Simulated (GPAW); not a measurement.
# GaN: crystal density minus free atoms

GaN (space group Fm3̄m, No. 225), a = 4.284 Å. The map shows the electron density less that of free, spherical, neutral atoms set at the same places, in a plane through a Ga atom and its nearest N neighbour. It comes from a density by PBE in GPAW (a 550 eV cutoff and 8 × 8 × 8 k-points). The geometry is the one relaxed with PBE. Red marks more electrons than in the free atoms, blue fewer; grey discs hide the 0.65 Å about each nucleus in or near the plane.

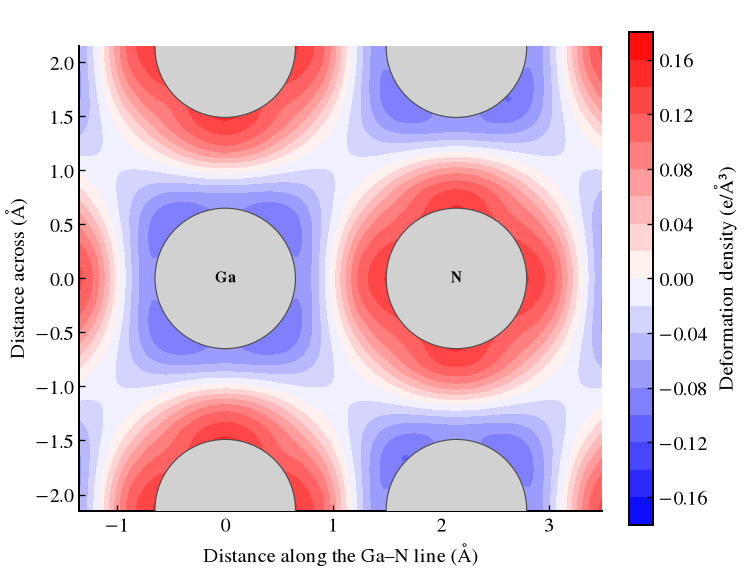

Ga and N are 2.14 Å apart. Halfway between them the deformation density is 0.044 e/Å³. Counted over the region closer to an atom than to any other, the charges are N −0.47 e and Ga +0.47 e (positive where electrons were lost). In the whole cell, more than half an ångström from the nuclei, the deformation density runs from −0.112 to 0.165 e/Å³. This is not the usual form of GaN, which has the space group P6₃mc.

Values given without a source come from calculations.

Run time: 4.9 s on 4 MPI ranks of Arm Neoverse V1, shared host (GPAW, SCF and density, PBE, GaN, 2 atoms, k-mesh 8×8×8, cutoff 550 eV).
